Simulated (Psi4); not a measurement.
**SnNH3S (SMILES [NH2][Sn][SH]): HF/def2-SVP (density fitting, core potential, sweep point 8)**

We compute energy and gradient of SnNH3S. Input form: a Python script.

Program for the calculation: Psi4 1.11.

## Step 1: Starting point

The species is SnNH3S (6 atoms), meant as a singlet with charge 0. SMILES: `[NH2][Sn][SH]`. The coordinates come from a PBE0-D4/def2-TZVP relaxation. This is one conformer, not always the lowest.

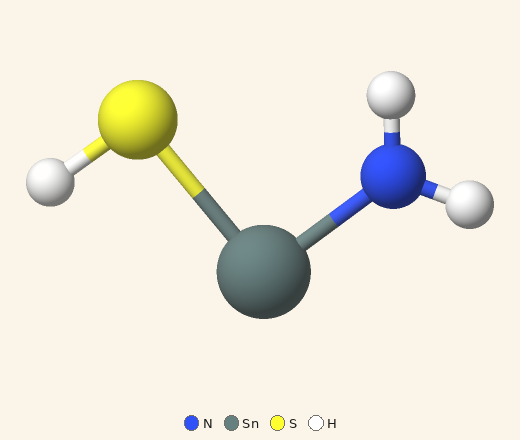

Viewed from a chosen angle; nitrogen blue, tin teal, sulfur yellow, hydrogen white.

## Step 2: Energy and forces at HF/def2-SVP (density fitting, core potential, sweep point 8)

run.py

```python
import psi4

psi4.set_memory('1600 MB')
psi4.set_num_threads(1)
psi4.set_output_file('output.dat', False)

m = psi4.geometry("""
0 1
N     -0.904800     0.210400    -0.976700
Sn     0.273800    -1.207500    -0.176300
S      1.180300     0.331600     1.490700
H     -0.964800     1.167500    -0.664900
H     -1.517000     0.035700    -1.757600
H      1.974500    -0.601600     2.038700
units angstrom
symmetry c1
""")

psi4.set_options({
    'basis': 'def2-SVP',
    'scf_type': 'df',
    'level_shift': 0.5,
})

E = psi4.gradient('hf')
print('gradient / Eh bohr^-1')
print(E.np.round(6))
```

Started as:

```console
$ python run.py
```

output.dat:

```text
[...]
    !!!  WARNING: ECP capability is in beta. Please check occupations closely.  !!!
[...]
  Running in c1 symmetry.
[...]
  Nuclear repulsion =  167.543635280390561
[...]
  Multiplicity = 1
[...]
  Nalpha       = 24
  Nbeta        = 24
[...]
    Number of basis functions: 73
[...]
   @DF-RHF iter   1:  -666.79159095509499   -1.88974e+00   7.38330e-03 ADIIS/DIIS
[...]
   @DF-RHF iter  12:  -666.94974456759314   -5.22959e-12   6.20860e-09 DIIS
[...]
    Orbital Energies [Eh]
    ---------------------
    Doubly Occupied:
       1A    -91.893621     2A    -15.536141     3A     -8.928880
       4A     -6.616440     5A     -6.615331     6A     -6.613720
       7A     -5.866643     8A     -4.058034     9A     -4.054125
      10A     -4.049228    11A     -1.327435    12A     -1.323449
      13A     -1.323421    14A     -1.318048    15A     -1.312712
      16A     -1.084109    17A     -0.927583    18A     -0.640569
      19A     -0.623252    20A     -0.509021    21A     -0.444196
      22A     -0.403365    23A     -0.356271    24A     -0.327000
[...]
  @DF-RHF Final Energy:  -666.94974456759314
   => Energetics <=
    Nuclear Repulsion Energy =            167.5436352803905606
    One-Electron Energy =               -1336.6815744335199270
    Two-Electron Energy =                 502.1881945855362233
    Total Energy =                       -666.9497445675931431
[...]
 Multipole Moments:
 ------------------------------------------------------------------------------------
     Multipole            Electronic (a.u.)      Nuclear  (a.u.)        Total (a.u.)
 ------------------------------------------------------------------------------------
 L = 1.  Multiply by 2.5417464519 to convert [e a0] to [Debye]
 Dipole X            :         -3.5971466            3.3246760           -0.2724706
 Dipole Y            :        -34.4437097           33.8980272           -0.5456824
 Dipole Z            :        -17.9425757           17.4069117           -0.5356640
 Magnitude           :                                                    0.8117546
[...]
  -Total Gradient:
     Atom            X                  Y                   Z
    ------   -----------------  -----------------  -----------------
       1        0.004130075123    -0.003412727318     0.003458795281
       2        0.002021791645     0.003118760433     0.003585746326
       3       -0.005008752418     0.001576150488    -0.005176328276
       4        0.000382858387     0.004801498215     0.002346342231
       5       -0.002701137901    -0.002077320514    -0.003973846399
       6        0.001175165180    -0.004006361301    -0.000240709156
[...]
```

The script printed:

```text
gradient / Eh bohr^-1
[[ 0.00413  -0.003413  0.003459]
 [ 0.002022  0.003119  0.003586]
 [-0.005009  0.001576 -0.005176]
 [ 0.000383  0.004801  0.002346]
 [-0.002701 -0.002077 -0.003974]
 [ 0.001175 -0.004006 -0.000241]]
```

It took 4.8 s on 1 thread of Intel Xeon Platinum 8259CL at 2.50GHz (Skylake/Cascade Lake), shared host; peak memory 0.24 GiB.

## Step 3: Results

At HF/def2-SVP (density fitting, core potential, sweep point 8):

| quantity | value |
| --- | --- |
| total energy | -666.94974 Eh |
| dipole moment | 2.06 D |
| HOMO energy | -8.90 eV |
| LUMO energy | 1.03 eV |
| HOMO–LUMO gap | 9.93 eV |
| largest force on an atom | 0.379 eV/Å |

In words: The largest force is 0.38 eV/Å: the shape isn't a stationary point for this species at this level.
